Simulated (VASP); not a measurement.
# Run report: SiC214 (charge −1), geometry relaxation (part 1 of 10)

The run: geometry relaxation of SiC214 (defect cell, 215 atoms in the cell, total charge −1). Method and program: Kohn-Sham DFT of a periodic cell, PBE, VASP PAW PBE potentials, recommended, spin-polarised (VASP 6.6.1).

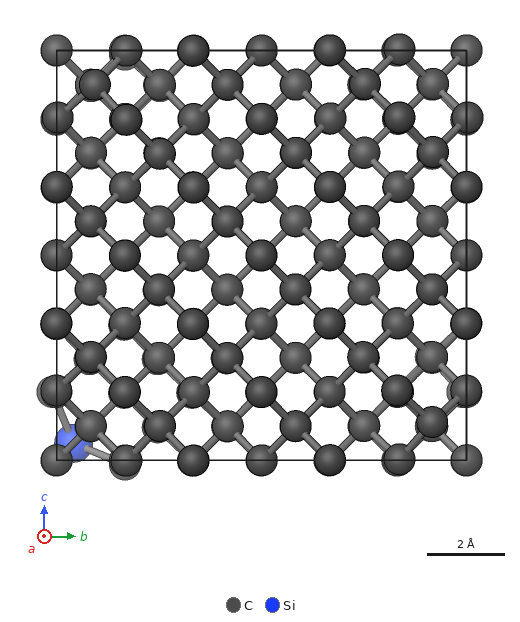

Fig. 1: The structure as given in the input (ball-and-stick view of the cell of the calculation, along the a axis). An atom can appear more than once, as a periodic image.

### INCAR
```
  PREC = Accurate
  ENCUT = 420
  EDIFF = 1E-6
  ISMEAR = -2
  LREAL = Auto
  LASPH = True
  NELM = 60
  ALGO = Normal
  ISIF = 2
  LWAVE = False
  LCHARG = False
  ISPIN = 2
  MAGMOM = 0.16 0 0.16 0 0.16 0 0 0 0 0 0 0 0 0 0 0 0 0 0 0 0 0 0 0 0 0 0 0 0 0 0 0 0 0 0 0 0 0 0 0 0 0 0 0 0 0 0 0 0 0 0 0 0 0 0 0 0 0 0 0 0 0 0 0 0 0.16 0 0 0 0 0 0 0 0 0 0 0 0 0 0 0 0 0 0 0 0 0 0 0 0 0 0 0 0 0 0 0 0 0 0 0 0 0 0 0 0 0 0 0 0 0 0 0 0 0 0 0 0 0 0 0 0 0 0 0 0 0 0 0 0 0 0 0 0 0 0 0 0 0 0 0 0 0 0 0 0 0 0 0 0 0 0 0 0 0 0 0 0 0 0 0 0 0 0.16 0 0 0 0 0 0 0 0 0 0 0 0 0 0 0 0 0 0 0 0 0 0 0 0 0 0 0 0 0 0 0 0 0 0.16 0 0 0 0 0 0 0 0 0 0 0 0 0 0 0 0 0
  LORBIT = 11
  GGA = PE
  IBRION = 2
  NSW = 30
  EDIFFG = -0.015
  NELECT = 861
  ISYM = 0
  NBANDS = 448
  FERWE = 431*1.0 17*0.0
  FERDO = 427*1.0 0.5 0.5 1.0 1.0 17*0.0
  LUSENCCL = False
```

### KPOINTS
```
Automatic mesh
0
Gamma
  1 1 1
```

### POSCAR
```
SiC214                                  
1.0
   10.7160000000      0.0000000000      0.0000000000
    0.0000000000     10.7160000000      0.0000000000
    0.0000000000      0.0000000000     10.7160000000
  C               Si            
   214     1
Direct
     0.9897668072466747    0.1669004611072883    0.1669004632832705
     0.0804881822975216    0.2466940068251016    0.2466940151787877
     0.1669004612257433    0.9897668085940136    0.1669004636892349
     0.2466940072721755    0.0804881800720752    0.2466940156327337
     0.1669004627638765    0.1669004623599165    0.9897668069400292
     0.2466940090189000    0.2466940092099168    0.0804881816361141
     0.9994709555315200    0.9994709561646725    0.3336894371140826
     0.0826900334502107    0.0826900334032138    0.4160920994632050
     0.9997349743200384    0.1666090329847168    0.4997599723937015
     0.0832043502259176    0.2501297817602277    0.5826054195310890
     0.1666090335687483    0.9997349738254522    0.4997599709982812
     0.2501297814951370    0.0832043496363805    0.5826054182626417
     0.1647531915128089    0.1647531931512760    0.3308155961604400
     0.2488497941436663    0.2488497945267138    0.4149049199782290
     0.0006433005947536    0.0006433007051115    0.6672412347404940
     0.0838623778411665    0.0838623772111889    0.7496438965449985
     0.9993777294063814    0.1705555120825169    0.8308886033884181
     0.0839556033371302    0.2524447274966208    0.9127778200671358
     0.1705555147242249    0.9993777310092816    0.8308886040393133
     0.2524447264891532    0.0839556019080493    0.9127778201242389
     0.1668835119062334    0.1668835131286000    0.6659866076697252
     0.2504276735278211    0.2504276740863189    0.7488260372328882
     0.9994709551724612    0.3336894316567978    0.9994709562916799
     0.0826900346021915    0.4160920969811323    0.0826900373404483
     0.9997349767515618    0.4997599697820315    0.1666090359418863
     0.0832043546368252    0.5826054231160235    0.2501297845771597
     0.1647531918926538    0.3308155907728271    0.1647532021361826
     0.2488497948544021    0.4149049184621874    0.2488498005241042
     0.1666090331853380    0.4997599682387000    0.9997349760642695
     0.2501297805750003    0.5826054178714845    0.0832043553767230
     0.9990574640492794    0.3324857109053188    0.3324857167577458
     0.0827904288959212    0.4159387084371720    0.4159387108811213
     0.9998240413330989    0.4999279023437084    0.4999279029030381
     0.0835092918218744    0.5834054319414158    0.5834054302592959
     0.1662758777568675    0.3327506798682939    0.4988992707032338
     0.2498853547881641    0.4164054463464223    0.5824637144581994
     0.1662758813930094    0.4988992725613125    0.3327506853908686
     0.2498853581883695    0.5824637153144077    0.4164054520123453
     0.9998650365227751    0.3346180999591508    0.6654057512265517
     0.0834682941544697    0.4179275777951101    0.7487152304112660
     0.0001289792218052    0.5007279108158829    0.8332035476883378
     0.0835983580710029    0.5835733625091903    0.9167242984474924
     0.1668091960643210    0.3353167512334042    0.8311354088531323
     0.2499971452054977    0.4168374917322438    0.9158467750601648
     0.1668342864856747    0.5003404677999516    0.6658999205439887
     0.2503737977769135    0.5832398698843346    0.7495886743616564
     0.0006432983963485    0.6672412361829614    0.0006432955181602
     0.0838623780710105    0.7496439011282473    0.0838623764925109
     0.9993777308773112    0.8308886058431790    0.1705555139619065
     0.0839556032161940    0.9127778212627791    0.2524447293389465
     0.1668835104412001    0.6659866100393422    0.1668835136207433
     0.2504276756998688    0.7488260409767873    0.2504276763229177
     0.1705555113953882    0.8308886082090869    0.9993777330443320
     0.2524447255678998    0.9127778228043626    0.0839556010835490
     0.9998650405595514    0.6654057563102282    0.3346181031497952
     0.0834682953322704    0.7487152324592555    0.4179275820914570
     0.0001289838863131    0.8332035535768120    0.5007279137873751
     0.0835983587891349    0.9167242989732389    0.5835733620801336
     0.1668342879398875    0.6658999227957099    0.5003404701815478
     0.2503738009508373    0.7495886743552905    0.5832398731671800
     0.1668091985256015    0.8311354126394871    0.3353167544226190
     0.2499971491519418    0.9158467739703532    0.4168374945886470
     0.0005429054252475    0.6673946261419799    0.6673946228541172
     0.0842758690775123    0.7508476219274417    0.7508476174366803
     0.0028451513764445    0.8366393275551471    0.8366393173436014
     0.0935665264227752    0.9164328713071147    0.9164328699038641
     0.1674865574983853    0.6664958415154006    0.8333361854923764
     0.2521979212590935    0.7480165802143803    0.9165241336357111
     0.1674865595772413    0.8333361861788405    0.6664958388903217
     0.2521979227815559    0.9165241330251769    0.7480165789059031
     0.3336894333455184    0.9994709566326609    0.9994709568798142
     0.4160920978697525    0.0826900365063100    0.0826900397086989
     0.3308155916083003    0.1647531925264542    0.1647532006266052
     0.4149049203530846    0.2488497951729213    0.2488498007899915
     0.4997599687013403    0.9997349778489981    0.1666090367396723
     0.5826054226011071    0.0832043549188562    0.2501297851377198
     0.4997599682646383    0.1666090336072226    0.9997349774340565
     0.5826054184822592    0.2501297813744996    0.0832043563502603
     0.3324857094888093    0.9990574641020580    0.3324857161782805
     0.4159387079022447    0.0827904262068027    0.4159387100751101
     0.3327506809925312    0.1662758756901383    0.4988992685490766
     0.4164054473934871    0.2498853557492056    0.5824637141999375
     0.4999279020116288    0.9998240440217355    0.4999279053327756
     0.5834054322833852    0.0835092893354340    0.5834054281785405
     0.4988992743149095    0.1662758835880025    0.3327506888093825
     0.5824637174359030    0.2498853612476660    0.4164054545398525
     0.3346180999235559    0.9998650362495859    0.6654057499486381
     0.4179275787999396    0.0834682951105718    0.7487152315139306
     0.3353167547552367    0.1668091980792288    0.8311354084535785
     0.4168374924824660    0.2499971451930229    0.9158467746029324
     0.5007279117707935    0.0001289786174033    0.8332035470751405
     0.5835733633619358    0.0835983572757107    0.9167242978117085
     0.5003404681560237    0.1668342900868494    0.6658999210782922
     0.5832398709033755    0.2503737979789098    0.7495886732753836
     0.3324857081620819    0.3324857089738614    0.9990574694752457
     0.4159387037891540    0.4159387044101888    0.0827904301895415
     0.3327506812536690    0.4988992679650855    0.1662758819447860
     0.4164054519486857    0.5824637154476964    0.2498853631241300
     0.4988992721773734    0.3327506842034542    0.1662758864698053
     0.5824637174471424    0.4164054535616121    0.2498853653370718
     0.4999279014723195    0.4999279040713749    0.9998240460963430
     0.5834054310369876    0.5834054286917494    0.0835092876689227
     0.3322871716886276    0.3322871674327138    0.3322871733064108
     0.4160284674899485    0.4160284705983828    0.4160284753397276
     0.3332361611549112    0.4995152392823767    0.4995152420072404
     0.4168089117472163    0.5831209330443506    0.5831209358288106
     0.4995152420253291    0.3332361630463061    0.4995152453683913
     0.5831209303973496    0.4168089111670665    0.5831209345702882
     0.4995152445031114    0.4995152451703066    0.3332361700467885
     0.5831209329907537    0.5831209349507451    0.4168089089474924
     0.3334389356544903    0.3334389337832357    0.6657160211890542
     0.4167671556662861    0.4167671579895612    0.7494995612234875
     0.3337446568241874    0.5000934560787590    0.8329595307835687
     0.4174334085372497    0.5829928628083078    0.9164990432825723
     0.5000934576721177    0.3337446580494352    0.8329595303954898
     0.5829928636536642    0.4174334083265797    0.9164990417643206
     0.5002124005497851    0.5002123987119502    0.6665244226971084
     0.5838180884647607    0.5838180877092431    0.7500971626973418
     0.3346180982020472    0.6654057535390695    0.9998650379059280
     0.4179275801866473    0.7487152338232830    0.0834682958918763
     0.3353167532505045    0.8311354150121334    0.1668092013921016
     0.4168374931836023    0.9158467753135739    0.2499971467994564
     0.5003404674760894    0.6658999249865540    0.1668342930367186
     0.5832398758220110    0.7495886724826062    0.2503738031191455
     0.5007279143444366    0.8332035521301679    0.0001289767886375
     0.5835733656754172    0.9167242989067941    0.0835983548048429
     0.3334389384186606    0.6657160255831102    0.3334389413595080
     0.4167671547197117    0.7494995615394839    0.4167671596065281
     0.3337446594485572    0.8329595321338802    0.5000934580672466
     0.4174334110027711    0.9164990430701410    0.5829928627544372
     0.5002124020643535    0.6665244242369184    0.5002123988377626
     0.5838180929186928    0.7500971702135592    0.5838180867275257
     0.5000934619393559    0.8329595366366145    0.3337446618600574
     0.5829928666006123    0.9164990418815592    0.4174334115930500
     0.3338337702946355    0.6665661798704305    0.6665661760919330
     0.4176173070341613    0.7498943908002145    0.7498943879344575
     0.3345072878516220    0.8329056541348122    0.8329056529484172
     0.4173467270591673    0.9164498208540708    0.9164498195253715
     0.5008696153550820    0.6669278808122046    0.8334479677632064
     0.5844340622329559    0.7505826478948521    0.9170574474138611
     0.5008696156246158    0.8334479722860322    0.6669278777546002
     0.5844340589463392    0.9170574491734658    0.7505826446656121
     0.6672412359109348    0.0006432966415282    0.0006432933477912
     0.7496438994350259    0.0838623765370701    0.0838623758081813
     0.6659866061491303    0.1668835124275105    0.1668835137392890
     0.7488260439200268    0.2504276789887014    0.2504276791323138
     0.8308886074174548    0.9993777321082074    0.1705555139574491
     0.9127778187796942    0.0839556016956824    0.2524447286443671
     0.8308886085046617    0.1705555092039872    0.9993777321864831
     0.9127778208275062    0.2524447252833242    0.0839556005777909
     0.6654057546928659    0.9998650396072229    0.3346181027949692
     0.7487152331162239    0.0834682957238783    0.4179275829691678
     0.6658999227288073    0.1668342899747779    0.5003404710624576
     0.7495886748596576    0.2503738009999840    0.5832398752122058
     0.8332035538033494    0.0001289846099501    0.5007279154848399
     0.9167242985755129    0.0835983593904550    0.5835733629755191
     0.8311354105242400    0.1668092006697532    0.3353167556535900
     0.9158467724987996    0.2499971479465049    0.4168374945108819
     0.6673946268379638    0.0005429082346759    0.6673946237638892
     0.7508476237641499    0.0842758695664439    0.7508476182959726
     0.6664958407628756    0.1674865565273263    0.8333361846948838
     0.7480165784599621    0.2521979195161722    0.9165241335271712
     0.8366393273801792    0.0028451532175231    0.8366393167931246
     0.9164328713932436    0.0935665252477479    0.9164328696588920
     0.8333361849130704    0.1674865582972868    0.6664958389900246
     0.9165241352076990    0.2521979210345592    0.7480165796391750
     0.6654057531797314    0.3346180976101302    0.9998650372048111
     0.7487152331053891    0.4179275800818504    0.0834682951985959
     0.6658999247147716    0.5003404682779860    0.1668342915320772
     0.7495886734803107    0.5832398772856104    0.2503738029960346
     0.8311354130793370    0.3353167515685490    0.1668092013155582
     0.9158467743727374    0.4168374920429259    0.2499971463064841
     0.8332035530055059    0.5007279148909883    0.0001289781743227
     0.9167242994189296    0.5835733653107862    0.0835983560367677
     0.6657160265165170    0.3334389415025035    0.3334389456558898
     0.7494995623308717    0.4167671536468159    0.4167671565557899
     0.6665244227981063    0.5002123995632604    0.5002123975372972
     0.7500971720387020    0.5838180957130246    0.5838180901903178
     0.8329595320090406    0.3337446591240223    0.5000934604735440
     0.9164990449991959    0.4174334113974872    0.5829928631842762
     0.8329595369936403    0.5000934631759693    0.3337446596510327
     0.9164990453367376    0.5829928665006286    0.4174334125387912
     0.6665661785889694    0.3338337710358398    0.6665661727553422
     0.7498943939760248    0.4176173086222199    0.7498943924115801
     0.6669278819996893    0.5008696172700934    0.8334479698376231
     0.7505826504079386    0.5844340660705879    0.9170574517231840
     0.8329056574198761    0.3345072906520176    0.8329056557122099
     0.9164498219436724    0.4173467233352890    0.9164498192367256
     0.8334479752745723    0.5008696174049675    0.6669278805287938
     0.9170574509535567    0.5844340605832782    0.7505826473292788
     0.6673946291556291    0.6673946284105468    0.0005429026740292
     0.7508476243083089    0.7508476232684577    0.0842758634509066
     0.6664958412834788    0.8333361897059479    0.1674865602958325
     0.7480165779697403    0.9165241337340199    0.2521979240851505
     0.8333361900140656    0.6664958417900594    0.1674865600025909
     0.9165241357977806    0.7480165811034108    0.2521979240006975
     0.8366393247895708    0.8366393242304021    0.0028451512164273
     0.9164328712025308    0.9164328714203676    0.0935665255393913
     0.6665661784588368    0.6665661759436079    0.3338337728568585
     0.7498943972484747    0.7498943992153126    0.4176173115430725
     0.6669278858221969    0.8334479793028565    0.5008696192579913
     0.7505826534698918    0.9170574570101866    0.5844340653818000
     0.8334479802672491    0.6669278874971096    0.5008696186668579
     0.9170574546514718    0.7505826542271693    0.5844340634582887
     0.8329056621753662    0.8329056615410942    0.3345072967686193
     0.9164498204350731    0.9164498196622338    0.4173467269018821
     0.6673048658594569    0.6673048633478342    0.6673048570452979
     0.7510461613530222    0.7510461651364226    0.7510461602850753
     0.6684284134509777    0.8344835387608009    0.8344835316173940
     0.7525177414442618    0.9185801412898547    0.9185801325733967
     0.8344835389565897    0.6684284153003266    0.8344835316563894
     0.9185801419768560    0.7525177417284935    0.9185801312589390
     0.8344835408703787    0.8344835404553511    0.6684284121179840
     0.9185801410424765    0.9185801395977092    0.7525177390251044
     0.0416666663096890    0.0416666667234453    0.0416666669333318
```

Hardware: 1 × NVIDIA H100 80GB, 1 thread of AMD EPYC (Zen 3), 1656 GiB of memory available, shared host.

Command:
```bash
cat potpaw_PBE.64/C/POTCAR potpaw_PBE.64/Si/POTCAR > POTCAR
mpirun -np 1 vasp_gam > vasp.out
```

### OSZICAR
```
N       E                     dE             d eps       ncg     rms          rms(c)
DAV:   1     0.655851157780E+04    0.65585E+04   -0.47313E+05  1792   0.168E+03
DAV:   2    -0.138205597428E+04   -0.79406E+04   -0.78380E+04  2376   0.391E+02
DAV:   3    -0.198735137590E+04   -0.60530E+03   -0.60203E+03  1968   0.108E+02
DAV:   4    -0.200194827822E+04   -0.14597E+02   -0.14554E+02  1896   0.206E+01
DAV:   5    -0.200239333682E+04   -0.44506E+00   -0.44448E+00  2008   0.320E+00    0.583E+01
DAV:   6    -0.194944237440E+04    0.52951E+02   -0.42443E+01  1856   0.104E+01    0.348E+01
DAV:   7    -0.193251349446E+04    0.16929E+02   -0.56152E+01  1888   0.119E+01    0.808E+00
DAV:   8    -0.193255671726E+04   -0.43223E-01   -0.63672E+00  1872   0.417E+00    0.348E+00
DAV:   9    -0.193261089876E+04   -0.54181E-01   -0.52829E-01  1872   0.126E+00    0.159E+00
DAV:  10    -0.193256954950E+04    0.41349E-01   -0.18710E-01  1920   0.787E-01    0.859E-01
DAV:  11    -0.193257208431E+04   -0.25348E-02   -0.73045E-02  2000   0.476E-01    0.608E-01
DAV:  12    -0.193257312255E+04   -0.10382E-02   -0.11300E-02  1952   0.194E-01    0.463E-01
DAV:  13    -0.193257193651E+04    0.11860E-02   -0.27774E-03  2080   0.128E-01    0.315E-01
DAV:  14    -0.193257164976E+04    0.28675E-03   -0.63304E-03  2000   0.133E-01    0.408E-01
DAV:  15    -0.193257176850E+04   -0.11874E-03   -0.13401E-03  1888   0.638E-02    0.388E-01
DAV:  16    -0.193257174779E+04    0.20711E-04   -0.24623E-05  1936   0.949E-03    0.389E-01
DAV:  17    -0.193257152490E+04    0.22289E-03   -0.12166E-04  1840   0.208E-02    0.363E-01
DAV:  18    -0.193257156560E+04   -0.40703E-04   -0.13904E-04  1928   0.125E-02    0.340E-01
DAV:  19    -0.193257255143E+04   -0.98582E-03   -0.17587E-02  2104   0.179E-01    0.388E-01
DAV:  20    -0.193257222752E+04    0.32391E-03   -0.15546E-03  1888   0.811E-02    0.338E-01
DAV:  21    -0.193257162316E+04    0.60436E-03   -0.79848E-04  2064   0.592E-02    0.250E-01
DAV:  22    -0.193257151058E+04    0.11258E-03   -0.17427E-03  1920   0.581E-02    0.319E-01
DAV:  23    -0.193257147024E+04    0.40338E-04   -0.34518E-04  1944   0.378E-02    0.267E-01
DAV:  24    -0.193257145856E+04    0.11682E-04   -0.59019E-05  1880   0.136E-02    0.259E-01
DAV:  25    -0.193257148393E+04   -0.25372E-04   -0.18595E-04  1832   0.133E-02    0.293E-01
DAV:  26    -0.193257156314E+04   -0.79205E-04   -0.15202E-04  1944   0.155E-02    0.309E-01
DAV:  27    -0.193257159919E+04   -0.36053E-04   -0.60118E-05  1992   0.150E-02    0.315E-01
DAV:  28    -0.193257159057E+04    0.86217E-05   -0.60186E-05  1992   0.173E-02    0.319E-01
DAV:  29    -0.193257158339E+04    0.71826E-05   -0.39037E-05  1960   0.127E-02    0.308E-01
DAV:  30    -0.193257154120E+04    0.42183E-04   -0.33237E-05  1840   0.109E-02    0.291E-01
DAV:  31    -0.193257151341E+04    0.27794E-04   -0.50329E-05  1952   0.156E-02    0.271E-01
DAV:  32    -0.193257146571E+04    0.47696E-04   -0.13956E-04  1976   0.262E-02    0.233E-01
DAV:  33    -0.193257146338E+04    0.23282E-05   -0.10897E-04  1960   0.170E-02    0.218E-01
DAV:  34    -0.193257149368E+04   -0.30293E-04   -0.10223E-04  2072   0.161E-02    0.233E-01
DAV:  35    -0.193257150225E+04   -0.85714E-05   -0.37877E-05  1896   0.874E-03    0.240E-01
DAV:  36    -0.193257148222E+04    0.20033E-04   -0.53975E-05  2008   0.171E-02    0.215E-01
DAV:  37    -0.193257145713E+04    0.25087E-04   -0.12744E-04  1992   0.222E-02    0.217E-01
DAV:  38    -0.193257147352E+04   -0.16394E-04   -0.30821E-04  2032   0.222E-02    0.323E-01
DAV:  39    -0.193257147519E+04   -0.16669E-05   -0.92107E-05  1992   0.248E-02    0.303E-01
DAV:  40    -0.193257145932E+04    0.15873E-04   -0.73060E-05  1976   0.136E-02    0.295E-01
DAV:  41    -0.193257145178E+04    0.75379E-05   -0.21298E-05  1968   0.103E-02    0.281E-01
DAV:  42    -0.193257144669E+04    0.50876E-05   -0.15682E-05  1920   0.837E-03    0.272E-01
DAV:  43    -0.193257144659E+04    0.98460E-07   -0.14584E-05  1840   0.888E-03    0.260E-01
DAV:  44    -0.193257144590E+04    0.69290E-06   -0.13770E-04  2016   0.236E-02    0.238E-01
DAV:  45    -0.193257145775E+04   -0.11847E-04   -0.11898E-04  1984   0.206E-02    0.238E-01
DAV:  46    -0.193257145583E+04    0.19186E-05   -0.40959E-05  2016   0.150E-02    0.216E-01
DAV:  47    -0.193257145145E+04    0.43775E-05   -0.15187E-05  1888   0.737E-03    0.204E-01
DAV:  48    -0.193257145221E+04   -0.76344E-06   -0.59155E-06  1112   0.384E-03
   1 F= -.19325715E+04 E0= -.19325715E+04  d E =-.193257E+04  mag=     1.0000
       N       E                     dE             d eps       ncg     rms          rms(c)
DAV:   1    -0.193236873095E+04    0.20272E+00   -0.31649E+01  1824   0.102E+01    0.117E+00
DAV:   2    -0.193242246818E+04   -0.53737E-01   -0.65862E-01  1952   0.131E+00    0.700E-01
DAV:   3    -0.193241595116E+04    0.65170E-02   -0.20212E-02  1888   0.262E-01    0.398E-01
DAV:   4    -0.193241381662E+04    0.21345E-02   -0.97653E-03  1912   0.185E-01    0.888E-02
```

Cost: the PBE relaxation behind this (215 atoms in its input) took 55 min of wall time on one NVIDIA H100 GPU, with one MPI rank of AMD EPYC 7R13 (Zen 3). The machine and GPU were shared, so the time is rough.
